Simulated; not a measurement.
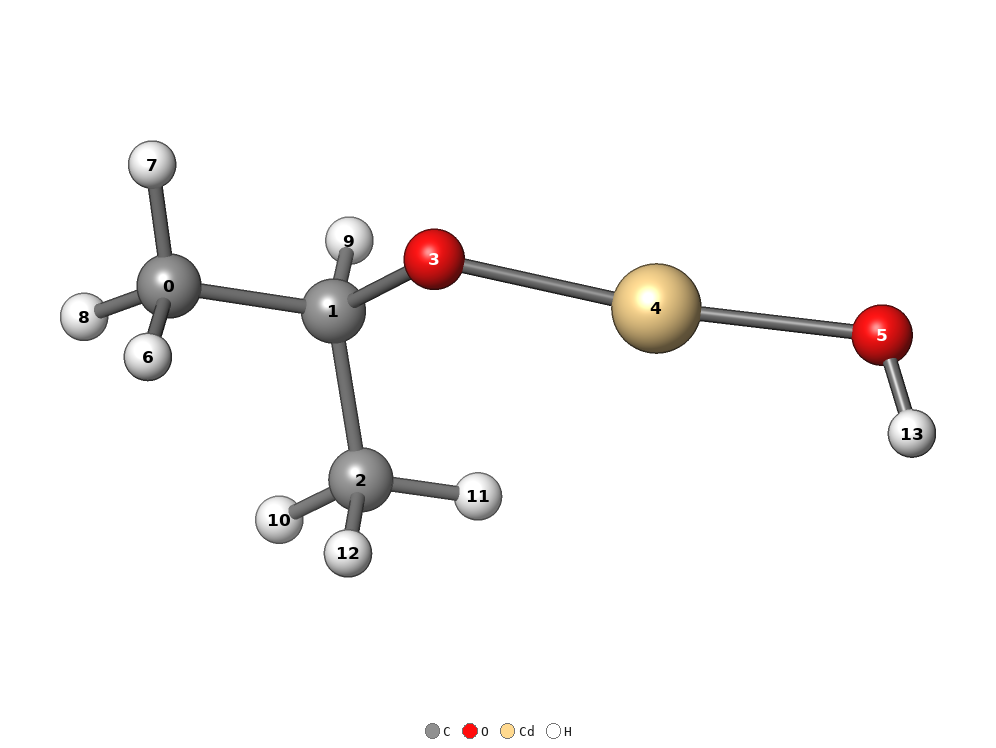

The structure as it stands in the input. Atoms are numbered from 0, in the order of the input.

Input:

```yaml
crystal:
  periodic: [false, false, false]
  atoms:
    - {symbol: C, position_ang: [-1.749473, 0.053982, 1.156436]}
    - {symbol: C, position_ang: [-0.568536, -0.412354, 0.323984]}
    - {symbol: C, position_ang: [0.748629, -0.091579, 1.011338]}
    - {symbol: O, position_ang: [-0.678513, 0.197837, -0.936447]}
    - {symbol: Cd, position_ang: [0.808063, 0.202703, -2.217619]}
    - {symbol: O, position_ang: [2.147417, 0.183952, -3.648599]}
    - {symbol: H, position_ang: [-1.696803, 1.135414, 1.307585]}
    - {symbol: H, position_ang: [-2.683441, -0.172871, 0.640198]}
    - {symbol: H, position_ang: [-1.762292, -0.436789, 2.133194]}
    - {symbol: H, position_ang: [-0.637623, -1.508596, 0.218997]}
    - {symbol: H, position_ang: [0.808695, -0.545293, 2.004097]}
    - {symbol: H, position_ang: [1.597998, -0.473997, 0.430610]}
    - {symbol: H, position_ang: [0.861952, 0.991254, 1.119145]}
    - {symbol: H, position_ang: [2.803925, 0.876337, -3.542918]}
basis:
  gaussian: {orbitals: def2-SVP}
hamiltonian: {xc: {name: r2SCAN}, dispersion: d3bj}
md: {timestep: 1 fs, n_steps: 20, ensemble: nve, temperature: 1500, initial_velocities: maxwell_boltzmann, seed: 667}
```

Command:

```sh
dft run in.yaml --threads 2 --pin off --events-out ev --progress --plain --max-ram 20480MiB --backend cpu
```

Result (its end):

```
mean field -11890.28762769 eV, -436.9600107913 hartree, gradient 2.2e-5 eV, S^2 0.000000; 1 other end points of the search recorded, 0 dependent functions left out
the calculation of the forces begins
reference -11890.28764325 eV, -436.9600113632 hartree; 31, 31 occupied and 110, 110 virtual orbitals, 1532 factors
md step    20: t =    20.00 fs  T =   633.3 K  F+E_penalty+E_count = -11890.36979330 eV  E_kin = 0.982284 eV  conserved = -11889.38750936 eV  (34 SCF iters, 3 dispersion substeps)
Total energy: -11890.36980887 eV, -436.9630308937 hartree
Atom 0 at    -1.795449     0.068083     1.298497 Å, force    -0.449217    -4.056872    -1.509936 eV/Å
Atom 1 at    -0.620193    -0.441945     0.434557 Å, force     0.645086     0.954271    -0.414376 eV/Å
Atom 2 at     0.637071    -0.127745     1.280549 Å, force     1.518090     0.710102    -0.238578 eV/Å
Atom 3 at    -0.608740     0.355929    -0.880379 Å, force    -0.240969    -2.120532     2.178134 eV/Å
Atom 4 at     0.799565     0.158334    -2.274403 Å, force     1.526955     0.348795    -1.192268 eV/Å
Atom 5 at     2.343603     0.369310    -3.779001 Å, force    -1.909108    -2.883570     1.734261 eV/Å
Atom 6 at    -1.757653     1.068642     1.548361 Å, force     0.586759     2.674832     0.617974 eV/Å
Atom 7 at    -2.752959    -0.084358     0.742334 Å, force     0.276528    -0.201511     0.575006 eV/Å
Atom 8 at    -1.683374    -0.586988     2.211005 Å, force    -0.830011     0.675907    -0.515268 eV/Å
Atom 9 at    -0.629840    -1.637722     0.397769 Å, force    -0.482196     2.252647    -0.796136 eV/Å
Atom 10 at     0.376845     0.151551     2.340304 Å, force     0.227493    -0.398808    -0.702695 eV/Å
Atom 11 at     1.330410    -1.015358     1.301362 Å, force    -0.241142     0.746114     0.089219 eV/Å
Atom 12 at     1.226593     0.788747     0.883384 Å, force    -0.880535    -1.293020     0.353553 eV/Å
Atom 13 at     2.401456     1.293349    -3.819300 Å, force     0.252266     2.591645    -0.178892 eV/Å
Dipole moment:    -0.100900     0.034534     0.341437 e Å
```

The calculation finished and met its thresholds.

The run behind this (14 atoms in its input) took 99 s on 2 threads of AMD EPYC 7R13. The host was shared with other jobs. The program was a development build.
